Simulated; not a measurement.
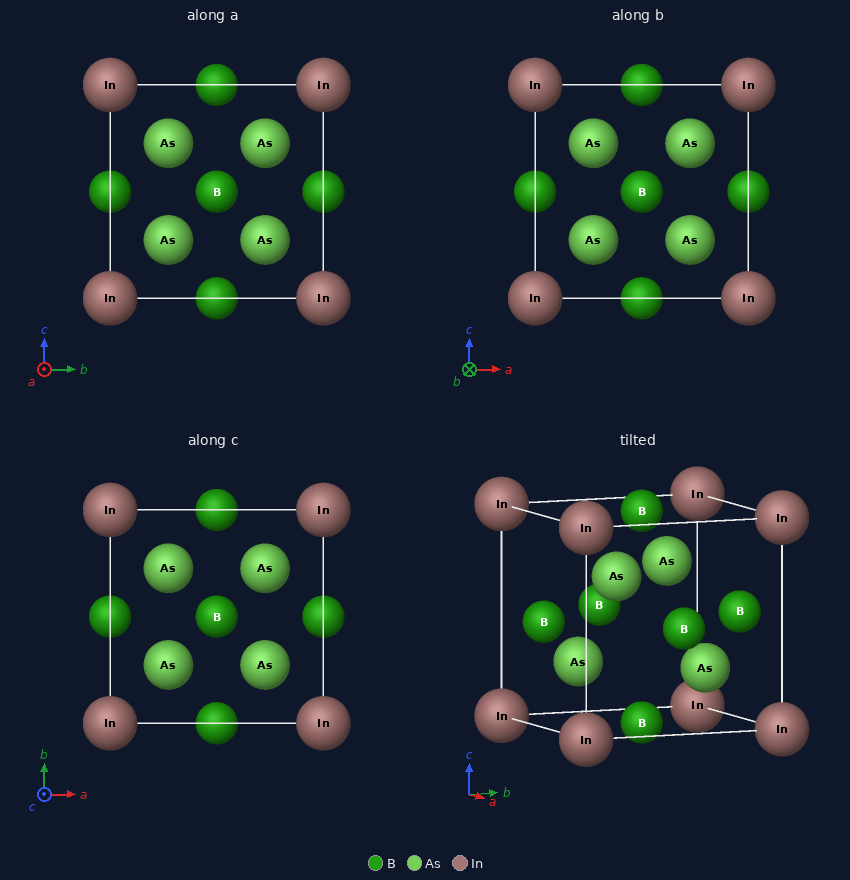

Crystal structure, spheres-only style, seen along the a axis, along the b axis, along the c axis and slightly off an axis. The outline marks the conventional unit cell.

Lattice parameters: a = 5.157 Å, b = 5.157 Å, c = 5.157 Å, α = 90.00°, β = 90.00°, γ = 90.00°. Put a along x and b in the xy plane.

### Record the structure as a POSCAR file, with free fractional coordinates to two decimals.

```
B As In
1.0
     5.157    0.000    0.000
     0.000    5.157    0.000
     0.000    0.000    5.157
B As In
3 4 1
Direct
  0.00 0.50 0.50
  0.50 0.00 0.50
  0.50 0.50 0.00
  0.27 0.73 0.73
  0.73 0.27 0.73
  0.73 0.73 0.27
  0.27 0.27 0.27
  0.00 0.00 0.00
```

The cell started as a structure type filled with these elements by a generator (whether the compound takes this form wasn't checked). Earlier steps of the study may have refined or changed the cell and positions. It went into a calculation with the program.
